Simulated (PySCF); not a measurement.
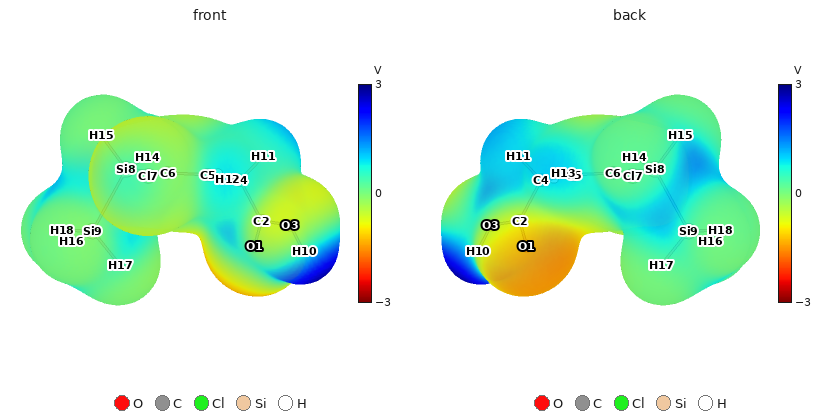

C4H9ClO2Si2 (SMILES O=C(O)C/C=C(\Cl)[SiH2][SiH3]). The molecular electrostatic potential painted on the density surface at 0.002 e/bohr³, seen from the front and from behind; red is negative and blue positive.

Geometry: GFN2-xTB.

Theory: PBE0/pcSseg-1, SCF density, gas phase, non-relativistic (PySCF).

| atom | x (Å) | y (Å) | z (Å) |
| --- | --- | --- | --- |
| O | -1.9317 | -1.8613 | 0.8021 |
| C | -2.5876 | -0.8824 | 0.5766 |
| O | -3.9091 | -0.9340 | 0.3572 |
| C | -2.0780 | 0.5389 | 0.4984 |
| C | -0.6031 | 0.6092 | 0.7294 |
| C | 0.3238 | 0.9535 | -0.1524 |
| Cl | -0.1313 | 1.4119 | -1.7715 |
| Si | 2.2013 | 0.9439 | 0.1020 |
| Si | 3.1089 | -0.8108 | -1.1053 |
| H | -4.2251 | -1.8503 | 0.4033 |
| H | -2.6189 | 1.1205 | 1.2500 |
| H | -2.3404 | 0.9343 | -0.4849 |
| H | -0.2660 | 0.3146 | 1.7126 |
| H | 2.3933 | 0.8851 | 1.5569 |
| H | 2.6461 | 2.2776 | -0.3238 |
| H | 2.9216 | -0.6484 | -2.5495 |
| H | 2.5320 | -2.1043 | -0.7338 |
| H | 4.5555 | -0.8916 | -0.8789 |

Which sites attract a positive test charge, and which a negative one?

Answer. A positive charge is drawn to the negative regions and a negative charge to the positive ones. The most negative region (about −1.6 V) lies over O1, the most positive (about +2.7 V) over H10. Cl7 shows a σ-hole: about +0.4 V at the tip opposite its bond, against about −0.2 V on its flanks. O1 is a likely acceptor of a hydrogen bond.

How polar is the molecule by this calculation?

Answer. Its dipole moment is 1.52 D.

Time and hardware: the PBE0/pcSseg-1 NMR shielding run behind this (18 atoms in its input) took 63 s (wall time) on one thread of Arm Neoverse V1, with a peak memory of 1.1 GiB. The host was shared with other jobs.
